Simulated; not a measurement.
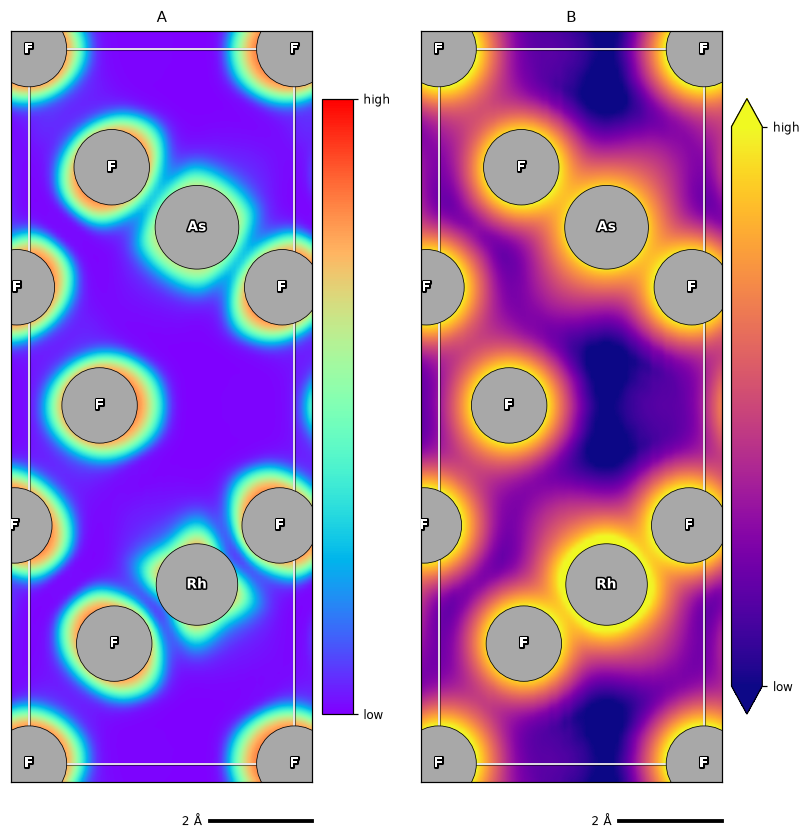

AsRhF₆: 2 fields on the (100) plane of the conventional cell, with unlabelled colour scales. Grey discs cover the atomic cores.

Space group R-3; a cell that goes back to a database of computed crystals (as listed there, or changed since), not necessarily the ambient phase; started from the MgTiF6-148 prototype, which need not be the ambient phase; computed without spin polarisation.

These are results of an electronic-structure code, DFT, PBEsol, plane waves, PAW, not measurements.

Q: Match the panels to the quantities (electron localisation function and valence pseudo-density).

A: Panel A: electron localisation function. Panel B: valence pseudo-density. From the grid: Rh–F (1.98 Å): the density is about 0.69 e/Å³ at the midpoint; the ELF peaks at about 0.80 in the valence shell of F, 0.6 Å from its nucleus, and is about 0.10 at the midpoint (no localised pair shows between them). As–F (2.03 Å): ρ is about 0.58 e/Å³ halfway; the ELF peaks at about 0.75 in the valence shell of F, 0.5 Å from its nucleus, and drops to about 0.30 between the two atoms.

The PBEsol relaxation behind this (8 atoms in its input) took 1.9 min on 4 threads of AMD EPYC (Zen 3), with a peak memory of 0.6 GiB. Launch command: `dft run input.yaml --threads 4 --pin off --max-ram 4608MiB --backend cpu --events-out ev --progress --plain --runs-dir out`. The host was shared, and the program was a development build.
